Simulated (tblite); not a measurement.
# CH4BrGaO (SMILES C[O][GaH][Br]): IPEA1-xTB (GBe ε = 2.38, born kernel p16)

What is the adiabatic ionisation energy of CH4BrGaO at IPEA1-xTB (GBe ε = 2.38, born kernel p16)? The job is set up through an ASE script.

Program for the calculation: tblite 0.8.0.

## (1) The molecule

The species is CH4BrGaO (8 atoms), meant as a singlet with charge 0. As SMILES, `C[O][GaH][Br]`. Geometry: a GFN2-xTB relaxation, a rough one for these elements and not checked as a minimum. This is one conformer, not always the lowest. The run starts from this shape.

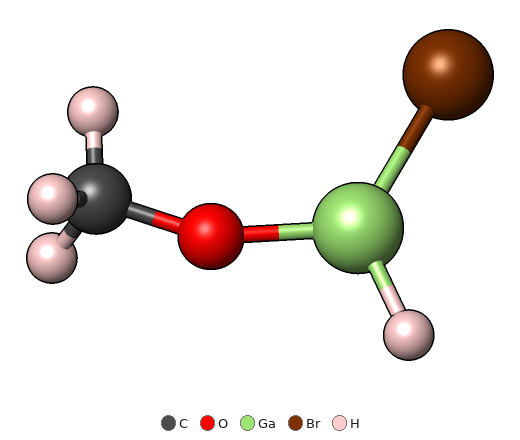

Viewed from a chosen angle; carbon dark grey, oxygen red, gallium green, bromine brown, hydrogen pink.

## (2) A structure relaxation at IPEA1-xTB (GBe ε = 2.38, born kernel p16)

The input, molecule.xyz:

```xyz
8

C      0.366100     1.292120    -0.325080
O     -0.123840     0.153850     0.358730
Ga    -0.503510    -1.502340     0.568530
Br    -0.112730    -3.043010    -1.057930
H     -0.457890     1.988820    -0.494600
H      0.808530     1.021630    -1.286760
H      1.125260     1.775310     0.293660
H     -1.101920    -1.686380     1.943440
```

The input, xtb_job.py:

```python
import json
import numpy as np
from ase.io import read
from tblite.ase import TBLite
from ase.units import Debye
from ase.optimize import BFGS

system = read("molecule.xyz")
start = system.get_positions()

system.calc = TBLite(method="IPEA1-xTB", solvation=("gbe", 2.38, "p16"), verbosity=0)
opt = BFGS(system, trajectory="opt.traj", logfile="-")
done = opt.run(fmax=0.005, steps=200)
print("converged:", done, "after", opt.nsteps, "steps")
print(f"Potential energy: {system.get_potential_energy():.6f} eV")
print(f"Dipole: {np.linalg.norm(system.get_dipole_moment()) / Debye:.4f} D")
print("Charges:", np.round(system.get_charges(), 4))
print("Final positions (angstrom):")
for a in system:
    print(f"{a.symbol:<2} {a.x:12.6f} {a.y:12.6f} {a.z:12.6f}")
print(f"largest displacement {np.linalg.norm(system.positions - start, axis=1).max():.4f} angstrom")
json.dump(dict(energy=system.get_potential_energy(), forces=system.get_forces().tolist(), dipole=system.get_dipole_moment().tolist(), charges=system.get_charges().tolist(),
               symbols=system.get_chemical_symbols(), start=start.tolist(), final=system.positions.tolist(), success=bool(done)), open("results.json", "w"))
```

Run with:

```bash
$ python xtb_job.py
```

The program printed:

```text
Step     Time          Energy          fmax
BFGS:    0 hh:mm:ss     -403.442210        1.682180
BFGS:    1 hh:mm:ss     -403.495609        0.509376
BFGS:    2 hh:mm:ss     -403.504925        0.361778
BFGS:    3 hh:mm:ss     -403.512313        0.221519
BFGS:    4 hh:mm:ss     -403.516133        0.285344
BFGS:    5 hh:mm:ss     -403.521492        0.295328
BFGS:    6 hh:mm:ss     -403.527329        0.263737
BFGS:    7 hh:mm:ss     -403.535469        0.390348
BFGS:    8 hh:mm:ss     -403.545479        0.457705
BFGS:    9 hh:mm:ss     -403.556967        0.348948
BFGS:   10 hh:mm:ss     -403.566106        0.236292
BFGS:   11 hh:mm:ss     -403.571825        0.246681
BFGS:   12 hh:mm:ss     -403.576575        0.246275
BFGS:   13 hh:mm:ss     -403.580844        0.192562
BFGS:   14 hh:mm:ss     -403.584867        0.211295
BFGS:   15 hh:mm:ss     -403.589896        0.257241
BFGS:   16 hh:mm:ss     -403.596254        0.314701
BFGS:   17 hh:mm:ss     -403.602956        0.271531
BFGS:   18 hh:mm:ss     -403.607770        0.191541
BFGS:   19 hh:mm:ss     -403.609946        0.114092
BFGS:   20 hh:mm:ss     -403.610994        0.081851
BFGS:   21 hh:mm:ss     -403.611806        0.100816
BFGS:   22 hh:mm:ss     -403.612523        0.111969
BFGS:   23 hh:mm:ss     -403.613120        0.075077
BFGS:   24 hh:mm:ss     -403.613602        0.062641
BFGS:   25 hh:mm:ss     -403.614028        0.048810
BFGS:   26 hh:mm:ss     -403.614357        0.040481
BFGS:   27 hh:mm:ss     -403.614503        0.032231
BFGS:   28 hh:mm:ss     -403.614573        0.028263
BFGS:   29 hh:mm:ss     -403.614612        0.019257
BFGS:   30 hh:mm:ss     -403.614636        0.010621
BFGS:   31 hh:mm:ss     -403.614645        0.005956
BFGS:   32 hh:mm:ss     -403.614646        0.002052
converged: True after 32 steps
Potential energy: -403.614646 eV
Dipole: 1.4106 D
Charges: [ 0.0383 -0.3333  0.2053 -0.0576  0.0453  0.044   0.0453  0.0127]
Final positions (angstrom):
C      0.354296     1.210036    -0.330549
O     -0.188862     0.296228     0.592003
Ga    -0.541308    -1.395794     0.701871
Br     0.025675    -2.627144    -1.203600
H     -0.408748     1.938746    -0.630365
H      0.733148     0.728019    -1.243255
H      1.187082     1.752842     0.132283
H     -1.161283    -1.902934     1.981601
largest displacement 0.4619 angstrom
```

It took 0.7 s on 1 thread of Arm Neoverse V2, shared host.

Steps, from the record of the run:

```tsv
step	energy from the first frame kept (eV)	largest force (eV/Å)
0	0.0000	1.6822
2	-0.0627	0.3618
4	-0.0739	0.2853
6	-0.0851	0.2637
8	-0.1033	0.4577
10	-0.1239	0.2363
12	-0.1344	0.2463
14	-0.1427	0.2113
16	-0.1540	0.3147
18	-0.1656	0.1915
20	-0.1688	0.0818
22	-0.1703	0.1120
24	-0.1714	0.0626
26	-0.1721	0.0405
28	-0.1724	0.0283
30	-0.1724	0.0106
32	-0.1724	0.0020
```

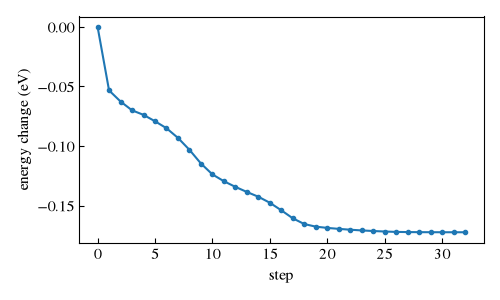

Energy along the run.

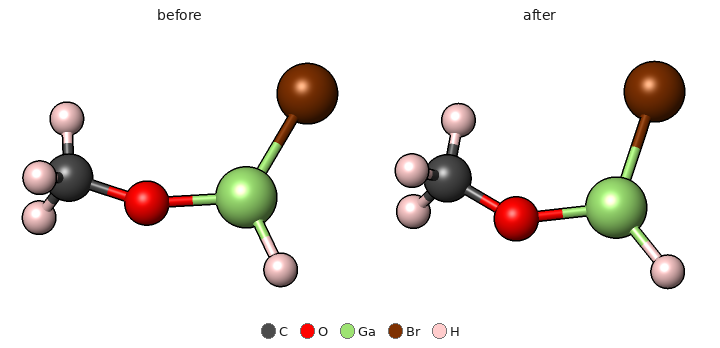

Before and after, at one scale.

After the run. Bond lengths: C1–O2 1.408 Å, O2–Ga3 1.732 Å, Ga3–Br4 2.338 Å, C1–H5 1.097 Å, C1–H6 1.100 Å, C1–H7 1.097 Å, Ga3–H8 1.510 Å. Angles: C1–O2–Ga3 139.0°, O2–Ga3–Br4 114.4°, O2–C1–H5 110.0°, O2–C1–H6 113.1°, O2–C1–H7 109.7°, O2–Ga3–H8 117.7°, Br4–Ga3–H8 127.8°, H5–C1–H6 107.7°, H5–C1–H7 108.4°, H6–C1–H7 107.8°.

## (3) The doublet cation at the same level

molecule.xyz is that of step 2.

The input, script.py:

```python
import json
import numpy as np
from ase.io import read
from tblite.ase import TBLite
from ase.units import kJ, mol as mol_
from ase.units import Debye
from ase.optimize import BFGS

atoms = read("molecule.xyz")
start = atoms.get_positions()

atoms.calc = TBLite(
    method="IPEA1-xTB",
    charge=1,
    multiplicity=2,
    solvation=("gbe", 2.38, "p16"),
    verbosity=0,
)
opt = BFGS(atoms, trajectory="opt.traj", logfile="-")
done = opt.run(fmax=0.005, steps=200)
print("converged:", done, "after", opt.nsteps, "steps")
print(f"Potential energy: {atoms.get_potential_energy() / (kJ / mol_):.6f} kJ/mol")
print(f"Dipole: {np.linalg.norm(atoms.get_dipole_moment()) / Debye:.4f} D")
for a, q in zip(atoms, atoms.get_charges()):
    print(f"{a.symbol}{a.index + 1} {q:+.4f}")
print("Final positions (angstrom):")
for a in atoms:
    print(f"{a.symbol:<2} {a.x:12.6f} {a.y:12.6f} {a.z:12.6f}")
print(f"largest displacement {np.linalg.norm(atoms.positions - start, axis=1).max():.4f} angstrom")
json.dump(dict(energy=atoms.get_potential_energy(), forces=atoms.get_forces().tolist(), dipole=atoms.get_dipole_moment().tolist(), charges=atoms.get_charges().tolist(),
               symbols=atoms.get_chemical_symbols(), start=start.tolist(), final=atoms.positions.tolist(), success=bool(done)), open("results.json", "w"))
```

Run with:

```bash
$ python script.py
```

The program printed:

```text
Step     Time          Energy          fmax
BFGS:    0 hh:mm:ss     -389.782029        3.501911
BFGS:    1 hh:mm:ss     -389.990251        1.154215
BFGS:    2 hh:mm:ss     -390.027998        0.709632
BFGS:    3 hh:mm:ss     -390.076428        0.673948
BFGS:    4 hh:mm:ss     -390.089479        0.509901
BFGS:    5 hh:mm:ss     -390.108888        0.389351
BFGS:    6 hh:mm:ss     -390.117368        0.333020
BFGS:    7 hh:mm:ss     -390.131966        0.516605
BFGS:    8 hh:mm:ss     -390.146239        0.505888
BFGS:    9 hh:mm:ss     -390.157370        0.278036
BFGS:   10 hh:mm:ss     -390.161603        0.164456
BFGS:   11 hh:mm:ss     -390.163304        0.121792
BFGS:   12 hh:mm:ss     -390.164609        0.112620
BFGS:   13 hh:mm:ss     -390.165476        0.091648
BFGS:   14 hh:mm:ss     -390.165956        0.058628
BFGS:   15 hh:mm:ss     -390.166333        0.057472
BFGS:   16 hh:mm:ss     -390.166776        0.084153
BFGS:   17 hh:mm:ss     -390.167300        0.101273
BFGS:   18 hh:mm:ss     -390.167875        0.090282
BFGS:   19 hh:mm:ss     -390.168515        0.071368
BFGS:   20 hh:mm:ss     -390.169181        0.082060
BFGS:   21 hh:mm:ss     -390.169660        0.058367
BFGS:   22 hh:mm:ss     -390.169906        0.039476
BFGS:   23 hh:mm:ss     -390.170068        0.039174
BFGS:   24 hh:mm:ss     -390.170272        0.054507
BFGS:   25 hh:mm:ss     -390.170579        0.067133
BFGS:   26 hh:mm:ss     -390.170931        0.056635
[... 37 lines of this table left out ...]
BFGS:   64 hh:mm:ss     -390.193064        0.012499
BFGS:   65 hh:mm:ss     -390.193156        0.019815
BFGS:   66 hh:mm:ss     -390.193195        0.009203
BFGS:   67 hh:mm:ss     -390.193219        0.009918
BFGS:   68 hh:mm:ss     -390.193228        0.010515
BFGS:   69 hh:mm:ss     -390.193234        0.010521
BFGS:   70 hh:mm:ss     -390.193245        0.014884
BFGS:   71 hh:mm:ss     -390.193265        0.012685
BFGS:   72 hh:mm:ss     -390.193341        0.012919
BFGS:   73 hh:mm:ss     -390.193395        0.010826
BFGS:   74 hh:mm:ss     -390.193407        0.010609
BFGS:   75 hh:mm:ss     -390.193413        0.006589
BFGS:   76 hh:mm:ss     -390.193415        0.002944
converged: True after 76 steps
Potential energy: -37647.941517 kJ/mol
Dipole: 2.6219 D
C1 +0.0958
O2 -0.1802
Ga3 +0.3980
Br4 +0.0701
H5 +0.1245
H6 +0.1512
H7 +0.1971
H8 +0.1436
Final positions (angstrom):
C      0.366364     1.184502    -0.371360
O     -0.025540     0.106395     0.319666
Ga    -0.545661    -1.493854     0.768916
Br    -0.489274    -2.553287    -1.318317
H     -0.431299     1.645563    -0.969983
H      1.284316     1.007532    -0.961748
H      0.719078     1.962925     0.342614
H     -0.877985    -1.859776     2.190203
largest displacement 0.6704 angstrom
```

Wall time 0.95 s (1 thread of Arm Neoverse V2, shared host).

The path in brief:

```tsv
step	energy from the first frame kept (eV)	largest force (eV/Å)
0	0.0000	3.5019
4	-0.3074	0.5099
8	-0.3642	0.5059
12	-0.3826	0.1126
16	-0.3847	0.0842
20	-0.3872	0.0821
24	-0.3882	0.0545
28	-0.3895	0.0626
32	-0.3923	0.1066
36	-0.3941	0.0286
40	-0.3943	0.0234
44	-0.3947	0.0481
48	-0.3995	0.2248
52	-0.4063	0.0510
56	-0.4082	0.2712
60	-0.4105	0.0295
64	-0.4110	0.0125
68	-0.4112	0.0105
72	-0.4113	0.0129
76	-0.4114	0.0029
```

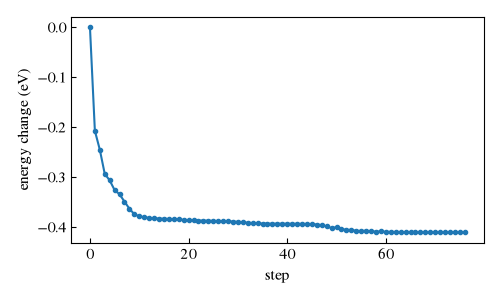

Energy along the run.

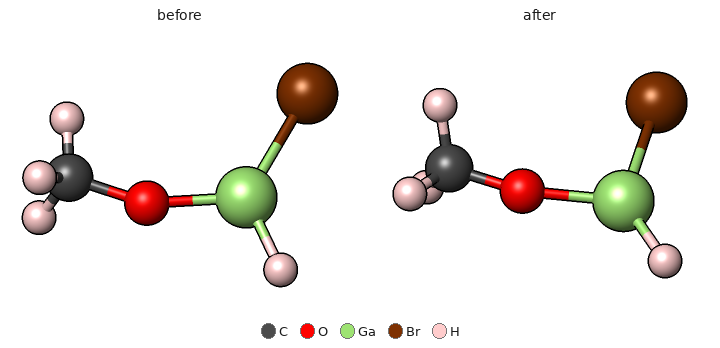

Before and after, at one scale.

After the run. Bond lengths: C1–O2 1.339 Å, O2–Ga3 1.742 Å, Ga3–Br4 2.341 Å, C1–H5 1.099 Å, C1–H6 1.106 Å, C1–H7 1.114 Å, Ga3–H8 1.505 Å. Angles: C1–O2–Ga3 163.8°, O2–Ga3–Br4 100.3°, O2–C1–H5 114.0°, O2–C1–H6 112.9°, O2–C1–H7 108.9°, O2–Ga3–H8 122.2°, Br4–Ga3–H8 137.5°, H5–C1–H6 112.3°, H5–C1–H7 106.6°, H6–C1–H7 101.0°.

## (4) What came out

Level: IPEA1-xTB (GBe ε = 2.38, born kernel p16).

| quantity | value |
| --- | --- |
| singlet CH4BrGaO: total energy at the end | -14.83256 Eh |
| singlet CH4BrGaO: dipole moment | 1.41 D |
| doublet cation: total energy at the end | -14.33934 Eh |
| adiabatic ionisation energy (to the doublet cation, no zero-point term) | 13.421 eV |

**Reading.** No empirical shift is applied, and without it xTB methods put this difference several eV too high. The adiabatic ionisation energy (to the doublet cation, no zero-point term) is 13.42 eV (310 kcal/mol). The optimisation (singlet CH4BrGaO) took 32 steps and changed the energy by -0.172 eV. The optimisation (doublet cation) took 76 steps and changed the energy by -0.411 eV. Mulliken charges (doublet cation) run from -0.18 on O2 to +0.40 on Ga3.
